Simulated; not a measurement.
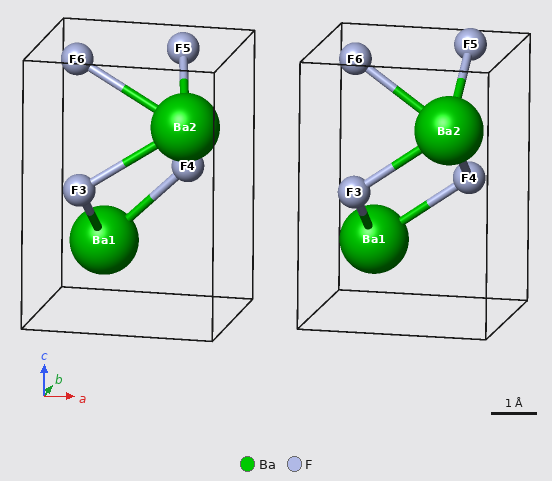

Two geometries of solid BaF₂ (built on the TiO2-15 type type), drawn at one scale. One is the start of a relaxation, the other its converged end. A ball-and-stick model of the cell of the calculation, seen slightly off an axis.

Theory: DFT, PBEsol, plane waves, PAW. (plane-wave cutoff 420 eV; k-point mesh 4 × 4 × 4; occupations fermi dirac; smearing width 0.05 eV; no spin polarisation; cell and atoms relaxed; force threshold 0.01 eV/Å; at most 120 steps)

> Which of the two is the end point?

The right one is the relaxed one. Case: shaken. After 5 accepted moves (7 points after the start) the energy has fallen by 0.809 eV per cell of the calculation. Largest force component: 1.8 eV/Å at the start, 0.00036 eV/Å at the end. The pressure goes from 1.96 to 0.00 GPa. At 2 points the geometry stayed and the basis and grid were re-selected for the new cell (energy shift of 3.0 meV per cell of the calculation at most each time). The largest move relative to the cell is that of F5, 0.30 Å along [2 1 1]. By element the largest moves are F 0.30 Å, Ba 0.27 Å. Cell: a 4.405 → 4.341 Å (−1.5 %), b 4.328 → 4.339 Å (+0.2 %), c 6.159 → 6.137 Å (−0.4 %), α 88.1° → 90.0°, β 90.8° → 90.0°, γ 90.7° → 90.0°. Volume −1.5 %. Some distances before and after: Ba1–F4 3.099 → 2.658 Å, Ba1–F5 3.015 → 2.658 Å, Ba2–F6 2.303 → 2.658 Å, Ba1–F3 2.954 → 2.657 Å. Bond angles that change, for instance: Ba1–F5–Ba2 91.5° → 109.4°, Ba1–F5–Ba2 126.0° → 109.5°, Ba1–F6–Ba2 98.1° → 109.4°. The space group (tolerance 0.01 Å) goes from P1 (No. 1) to Fm-3m (No. 225). Cost: 23 s on 2 threads of Intel(R) Xeon(R) 6975P-C (Granite Rapids) (shared host), peak memory 0.48 GiB.
